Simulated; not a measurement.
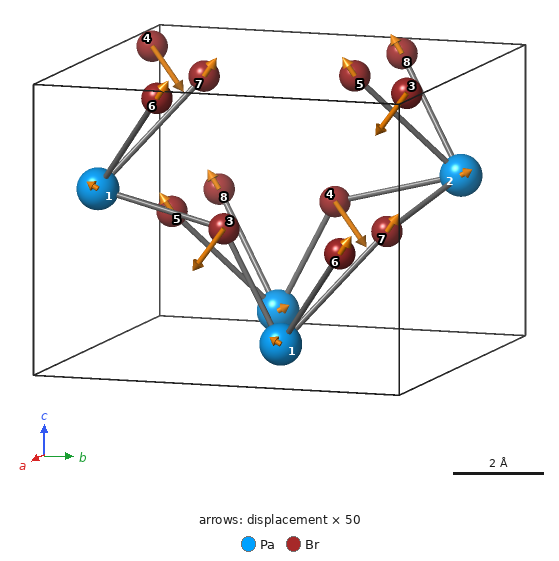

This is a relaxation of crystalline PaBr3 (built on the LaF3 type) (coarse preliminary run). The starting structure is drawn; orange arrows show the displacements (the part carried along by the change of the cell is left out), magnified 50 times.

A ball-and-stick model of the conventional cell (2 times the calculation's cell), seen slightly off an axis. Lengths and directions refer to the drawn axes.

Case: volume 31.354 Å^3/atom.

Computed with DFT PBE, scalar-relativistic, plane waves, PAW.

Input
```yaml
crystal:
  lattice:
    - [5.3941815826, -0.6959468328, 0.0]
    - [-3.2997984282, 5.7154185324, 0.0]
    - [0.0, 0.0, 8.790737716]
  atoms:
    - { symbol: Pa, position: [0.1797750118, 0.4937423868, 0.25], spin: 1.75 }
    - { symbol: Pa, position: [0.8202249882, 0.313967375, 0.75], spin: 1.75 }
    - { symbol: Br, position: [-0.1309812338, -0.0477215819, 0.25] }
    - { symbol: Br, position: [0.1309812338, 0.0832596519, 0.75] }
    - { symbol: Br, position: [0.3685887082, 0.7234823962, 0.5632136951] }
    - { symbol: Br, position: [0.6314112918, 0.354893688, 0.0632136951] }
    - { symbol: Br, position: [0.6314112918, 0.354893688, 0.4367863049] }
    - { symbol: Br, position: [0.3685887082, 0.7234823962, 0.9367863049] }
basis:
  ecutwfc: 420
  ecutrho_ratio: 4
kpoints:
  mp_grid: { grid: [4, 4, 2] }
hamiltonian:
  xc: pbe
scf:
  occupations: { method: gaussian, width: 0.05 }
output:
  forces: true
  stress: true
  eigenvalues: true
  populations: true
magnetization:
  spin_polarized: true
relax:
  f_tol: 0.01
  max_steps: 40
  cell: { stress_tol: 0.1, fix: [volume] }
```

Question: Which element moves most?

Answer: Bromine: up to 0.025 Å, against 0.006 Å for protactinium.

Question: What happened in the run?

Answer: After 2 accepted moves (3 points after the start) the energy has fallen by 0.4 meV per atom. The largest force component goes from 0.054 to 0.005 eV/Å. The pressure goes from −0.20 to 0.05 GPa. At 1 point the geometry stayed and the basis and grid were re-selected for the new cell (energy shift of less than 0.05 meV per atom at most each time). The largest moves relative to the cell, 0.025 Å, are those of Br3 and Br4. Br4 goes along [0 1 −2]. Largest moves by element: Br 0.025 Å, Pa 0.006 Å. The drawn cell changes at constant volume: a 8.791 → 8.773 Å (−0.2 %), b 8.647 → 8.638 Å (−0.1 %), c 6.600 → 6.620 Å (+0.3 %). Near-neighbour distances that change, for instance: Pa1–Br6 3.507 → 3.520 Å, Pa1–Br6 (another image) 3.019 → 3.006 Å, Pa1–Br3 2.881 → 2.871 Å, Pa1–Br5 3.008 → 3.000 Å. The space group stays Ama2 (No. 40).

Time and hardware: the PBE fixed-volume relaxation behind this (8 atoms in its input) took 2.6 min (wall time) on 4 threads (processor not recorded). The program was a development build.
